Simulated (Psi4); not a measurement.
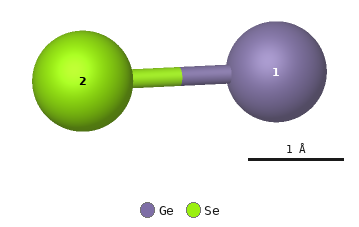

*The structure (ball-and-stick view, seen at a tilt; atoms are numbered from 1 in the order of the input). Sticks mark near contacts.*

Bond lengths as drawn: Ge–Se 2.13 Å.

# GeSe: energy and gradient calculation

- system: GeSe (Germanium monoselenide)
- method: wB97X-D/def2-SVPD, RKS (Psi4 1.11)

Input file (job.py)
```python
import psi4

psi4.set_memory(1600000000)
psi4.set_num_threads(1)
psi4.core.set_output_file('psi4.out', False)

molecule = psi4.geometry("""
Ge     0.000000     0.000000     0.000000
Se     0.000000     0.000000     2.134629
units angstrom
symmetry c1
""")

psi4.set_options({
    'basis': 'def2-SVPD',
    'reference': 'rks',
    'scf_type': 'df',
    'guess': 'core',
})

e, wfn = psi4.gradient('wb97x-d', return_wfn=True)
print('gradient / Eh bohr^-1')
print(e.np.round(6))
print(f'energy = {wfn.energy():.10f} Eh')
```

Hardware: 1 thread of Intel Xeon @ 2.50GHz (Skylake/Cascade Lake), 64 GiB of memory available, shared host.

Command:
```bash
python job.py
```

The program's output
```
gradient() will perform analytic gradient computation.

   => Loading Basis Set <=

    Name: DEF2-SVPD
    Role: ORBITAL
    Keyword: BASIS

   => WB97X-D: Empirical Dispersion <=

    Chai and Head-Gordon Dispersion Correction

        s6 =       1.000000

         ---------------------------------------------------------
                                   SCF
                              RKS Reference
                        1 Threads,   1525 MiB Core
         ---------------------------------------------------------

  ==> Geometry <==

    Molecular point group: c1
    Full point group: C_inf_v

    Geometry (in Angstrom), charge = 0, multiplicity = 1:

       Center              X                  Y                   Z               Mass
    ------------   -----------------  -----------------  -----------------  -----------------
         GE           0.000000000000     0.000000000000    -1.108909750342    73.921177761000
         SE           0.000000000000     0.000000000000     1.025719249658    79.916521800000

  Running in c1 symmetry.

  Rotational constants: A = ************  B =      0.09634  C =      0.09634 [cm^-1]
  Rotational constants: A = ************  B =   2888.21630  C =   2888.21630 [MHz]
  Nuclear repulsion =  269.716566770600423

  Charge       = 0
  Multiplicity = 1
  Electrons    = 66
  Nalpha       = 33
  Nbeta        = 33

  ==> Algorithm <==

  SCF Algorithm Type is DF.
  DIIS enabled.
  MOM disabled.
  Fractional occupation disabled.
  Guess Type is CORE.
  Energy threshold   = 1.00e-08
  Density threshold  = 1.00e-08
  Integral threshold = 1.00e-12

  ==> Primary Basis <==

  Basis Set: DEF2-SVPD
    Blend: DEF2-SVPD
    Number of shells: 29
    Number of basis functions: 79
    Number of Cartesian functions: 87
    Spherical Harmonics?: true
    Max angular momentum: 2

  ==> DFT Potential <==

   => LibXC <=

    Version 7.1.2

   => Composite Functional: WB97X-D <=

    wB97X-D Hyb-GGA Exchange-Correlation Functional

    Deriv               =              1
    GGA                 =           TRUE
    Meta                =          FALSE

    Exchange Hybrid     =           TRUE
    MP2 Hybrid          =          FALSE

   => Exchange-Correlation Functionals <=

    1.0000   wB97X-D range-separated functional

   => Exact (HF) Exchange <=

    0.7780            HF,LR [omega = 0.2000]
    0.2220               HF

   => LibXC Density Thresholds  <==

    XC_HYB_GGA_XC_WB97X_D:  1.00E-14

   => Molecular Quadrature <=

    Radial Scheme          =       TREUTLER
    Pruning Scheme         =           NONE
    Nuclear Scheme         =       TREUTLER

    Blocking Scheme        =         OCTREE
    BS radius alpha        =              1
    Pruning alpha          =              1
    Radial Points          =             75
    Spherical Points       =            302
    Total Points           =          43730
    Total Blocks           =            428
    Max Points             =            255
    Max Functions          =             74
    Weights Tolerance      =       1.00E-15

   => Loading Basis Set <=

    Name: (DEF2-SVPD AUX)
    Role: JKFIT
    Keyword: DF_BASIS_SCF

  ==> Integral Setup <==

  DFHelper Memory: AOs need 0.076 GiB; user supplied 1.040 GiB.
  SCF_SUBTYPE=INCORE selected. In-core MEM_DF algorithm will be used.
  Using in-core AOs.

  ==> MemDFJK: Density-Fitted J/K Matrices <==

    J tasked:                   Yes
    K tasked:                   Yes
    wK tasked:                  Yes
    Omega:                2.000E-01
    Memory [MiB]:              1065
    Algorithm:                 Core
    Schwarz Cutoff:           1E-12
    Mask sparsity (%):       2.4035
    Fitting Condition:        1E-10

   => Auxiliary Basis Set <=

  Basis Set: (DEF2-SVPD AUX)
    Blend: DEF2-UNIVERSAL-JKFIT
    Number of shells: 120
    Number of basis functions: 532
    Number of Cartesian functions: 742
    Spherical Harmonics?: true
    Max angular momentum: 5

  Cached 100.0% of DFT collocation blocks in 0.077 [GiB].

  Minimum eigenvalue in the overlap matrix is 3.2727211222E-03.
  Reciprocal condition number of the overlap matrix is 7.0986628239E-04.
    Using symmetric orthogonalization.

  ==> Pre-Iterations <==

  SCF Guess: Core (One-Electron) Hamiltonian.

   -------------------------------------------------------
    Irrep   Nso     Nmo     Nalpha   Nbeta   Ndocc  Nsocc
   -------------------------------------------------------
     A         79      79      33      33      33       0
   -------------------------------------------------------
    Total      79      79      33      33      33       0
   -------------------------------------------------------

  ==> Iterations <==

                           Total Energy        Delta E     RMS |[F,P]|

   @DF-RKS iter   1: -4421.35280625651376   -4.42135e+03   1.05366e-01 ADIIS
   @DF-RKS iter   2: -4333.11104101146248    8.82418e+01   2.17151e-01 ADIIS
   @DF-RKS iter   3: -4476.71523430750494   -1.43604e+02   2.75348e-02 ADIIS/DIIS
   @DF-RKS iter   4: -4473.79511644857575    2.92012e+00   3.34875e-02 ADIIS/DIIS
   @DF-RKS iter   5: -4478.11177941764709   -4.31666e+00   5.93540e-03 ADIIS/DIIS
   @DF-RKS iter   6: -4478.09148696611555    2.02925e-02   3.62279e-03 ADIIS/DIIS
   @DF-RKS iter   7: -4478.15870835600072   -6.72214e-02   6.76659e-04 ADIIS/DIIS
   @DF-RKS iter   8: -4478.16138890203638   -2.68055e-03   1.21586e-04 ADIIS/DIIS
   @DF-RKS iter   9: -4478.16145745462563   -6.85526e-05   3.65878e-05 DIIS
   @DF-RKS iter  10: -4478.16146558143646   -8.12681e-06   7.54176e-06 DIIS
   @DF-RKS iter  11: -4478.16146619367009   -6.12234e-07   3.30081e-06 DIIS
   @DF-RKS iter  12: -4478.16146627108174   -7.74116e-08   4.14523e-07 DIIS
   @DF-RKS iter  13: -4478.16146627435046   -3.26872e-09   1.22455e-07 DIIS
   @DF-RKS iter  14: -4478.16146627444323   -9.27685e-11   1.00493e-08 DIIS
   @DF-RKS iter  15: -4478.16146627444141    1.81899e-12   1.78089e-09 DIIS
  Energy and wave function converged.

  ==> Post-Iterations <==

   Electrons on quadrature grid:
      Ntotal   =   65.9999944973 ; deviation = -5.503e-06

    Orbital Energies [Eh]
    ---------------------

    Doubly Occupied:

       1A   -454.092942     2A   -398.994774     3A    -58.211819
       4A    -52.254463     5A    -52.254463     6A    -52.254269
       7A    -49.968813     8A    -44.480707     9A    -44.480707
      10A    -44.478233    11A     -7.925646    12A     -6.369836
      13A     -5.861075    14A     -5.860194    15A     -5.860194
      16A     -4.537252    17A     -4.537252    18A     -4.530117
      19A     -2.203857    20A     -2.202653    21A     -2.202653
      22A     -2.201935    23A     -2.201912    24A     -1.348515
      25A     -1.348506    26A     -1.343620    27A     -1.343045
      28A     -1.343045    29A     -0.783013    30A     -0.542604
      31A     -0.350772    32A     -0.344964    33A     -0.344964

    Virtual:

      34A     -0.030511    35A     -0.030511    36A      0.069848
      37A      0.073311    38A      0.100726    39A      0.100726
      40A      0.102615    41A      0.147206    42A      0.147207
      43A      0.170098    44A      0.197158    45A      0.197158
      46A      0.238575    47A      0.248701    48A      0.248701
      49A      0.265983    50A      0.265983    51A      0.287663
      52A      0.418287    53A      0.478220    54A      0.478220
      55A      0.538983    56A      0.578424    57A      0.578425
      58A      0.584326    59A      0.584326    60A      0.615602
      61A      0.712228    62A      0.747018    63A      0.747028
      64A      0.798807    65A      0.798807    66A      0.827297
      67A      0.827297    68A      0.927869    69A      1.158852
      70A      2.501066    71A      2.501070    72A      2.544928
      73A      2.544928    74A      2.603829    75A      3.277069
      76A      3.277124    77A      3.305069    78A      3.305069
      79A      3.489175

    Final Occupation by Irrep:
              A
    DOCC [    33 ]
    NA   [    33 ]
    NB   [    33 ]

  @DF-RKS Final Energy: -4478.16146627444141

   => Energetics <=

    Nuclear Repulsion Energy =            269.7165667706004228
    One-Electron Energy =               -6776.0610304433057536
    Two-Electron Energy =                2152.6651135155125303
    DFT Exchange-Correlation Energy =    -124.4820898199027823
    Empirical Dispersion Energy =          -0.0000262973454231
    VV10 Nonlocal Energy =                  0.0000000000000000
    Total Energy =                      -4478.1614662744414090

Computation Completed

Properties will be evaluated at   0.000000,   0.000000,   0.000000 [a0]

Properties computed using the SCF density matrix

 Multipole Moments:

 ------------------------------------------------------------------------------------
     Multipole            Electronic (a.u.)      Nuclear  (a.u.)        Total (a.u.)
 ------------------------------------------------------------------------------------

 L = 1.  Multiply by 2.5417464519 to convert [e a0] to [Debye]
 Dipole X            :          0.0000000            0.0000000            0.0000000
 Dipole Y            :          0.0000000            0.0000000            0.0000000
 Dipole Z            :          0.3660082           -1.1539755           -0.7879673
 Magnitude           :                                                    0.7879673

 ------------------------------------------------------------------------------------

	total time  =          4 seconds =       0.07 minutes

         ------------------------------------------------------------
                                   SCF GRAD
         ------------------------------------------------------------

  ==> Geometry <==

    Molecular point group: c1
    Full point group: C_inf_v

    Geometry (in Angstrom), charge = 0, multiplicity = 1:

       Center              X                  Y                   Z               Mass
    ------------   -----------------  -----------------  -----------------  -----------------
         GE           0.000000000000     0.000000000000    -1.108909750342    73.921177761000
         SE           0.000000000000     0.000000000000     1.025719249658    79.916521800000

  Nuclear repulsion =  269.716566770600366

  ==> Basis Set <==

  Basis Set: DEF2-SVPD
    Blend: DEF2-SVPD
    Number of shells: 29
    Number of basis functions: 79
    Number of Cartesian functions: 87
    Spherical Harmonics?: true
    Max angular momentum: 2

  ==> DFJKGrad: Density-Fitted SCF Gradients <==

    Gradient:                    1
    J tasked:                  Yes
    K tasked:                  Yes
    wK tasked:                 Yes
    Omega:               2.000E-01
    Integrals threads:           1
    Memory [MiB]:             1144
    Schwarz Cutoff:          1E-12
    Fitting Condition:       1E-10

   => Auxiliary Basis Set <=

  Basis Set: (DEF2-SVPD AUX)
    Blend: DEF2-UNIVERSAL-JKFIT
    Number of shells: 120
    Number of basis functions: 532
    Number of Cartesian functions: 742
    Spherical Harmonics?: true
    Max angular momentum: 5

  ==> DFT Potential <==

   => LibXC <=

    Version 7.1.2

   => Composite Functional: WB97X-D <=

    wB97X-D Hyb-GGA Exchange-Correlation Functional

    Deriv               =              1
    GGA                 =           TRUE
    Meta                =          FALSE

    Exchange Hybrid     =           TRUE
    MP2 Hybrid          =          FALSE

   => Exchange-Correlation Functionals <=

    1.0000   wB97X-D range-separated functional

   => Exact (HF) Exchange <=

    0.7780            HF,LR [omega = 0.2000]
    0.2220               HF

   => LibXC Density Thresholds  <==

    XC_HYB_GGA_XC_WB97X_D:  1.00E-14

   => Molecular Quadrature <=

    Radial Scheme          =       TREUTLER
    Pruning Scheme         =           NONE
    Nuclear Scheme         =       TREUTLER

    Blocking Scheme        =         OCTREE
    BS radius alpha        =              1
    Pruning alpha          =              1
    Radial Points          =             75
    Spherical Points       =            302
    Total Points           =          43730
    Total Blocks           =            428
    Max Points             =            255
    Max Functions          =             74
    Weights Tolerance      =       1.00E-15

  -Total Gradient:
     Atom            X                  Y                   Z
    ------   -----------------  -----------------  -----------------
       1       -0.000000000000    -0.000000000000     0.001110026089
       2       -0.000000000002    -0.000000000000    -0.001173609132

	total time  =          2 seconds =       0.03 minutes
```

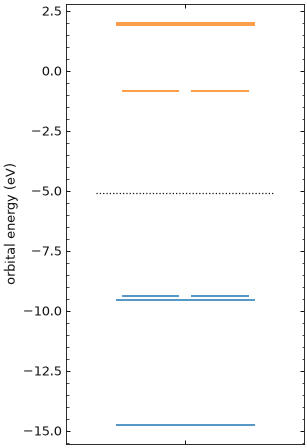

*Orbital energies near the frontier; the dotted line parts filled from empty levels, and levels within 0.02 eV of each other stand side by side.*

Highest filled −9.39 eV, lowest empty −0.83 eV, 8.56 eV apart.

Key numbers

- outcome: converged
- total energy: −4478.161466 hartree
- dispersion energy: −0.000026 hartree
- basis functions: 79
- largest force: 0.060 eV/Å
- HOMO: −9.39 eV
- LUMO: −0.83 eV
- dipole moment: 2.00 D
- wall time: 7.8 s
- peak memory: 0.36 GiB
